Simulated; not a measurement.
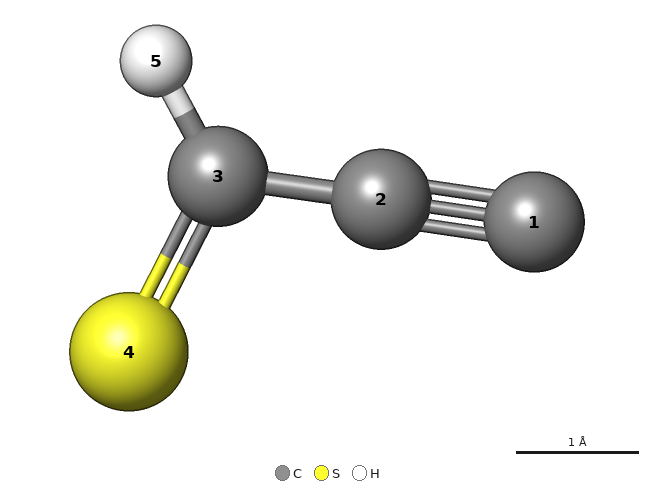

Numbered structure. Charge 0, doublet. The computed structure is the end point of a PBE0-D4/def2-TZVP optimisation. No frequency run is at hand to confirm it as a minimum.

Estimate the angles C1–C2–C3, C2–C3–S4, C2–C3–H5, S4–C3–H5.

```tsv
angle	degrees
C1–C2–C3	179.6
C2–C3–S4	109.1
C2–C3–H5	125.6
S4–C3–H5	125.2
```

Timing: the PBE0-D4/def2-TZVP relaxation behind this (5 atoms in its input) took 70 s on 2 threads of Arm Neoverse V1. The host was shared with other jobs. The program was a development build.
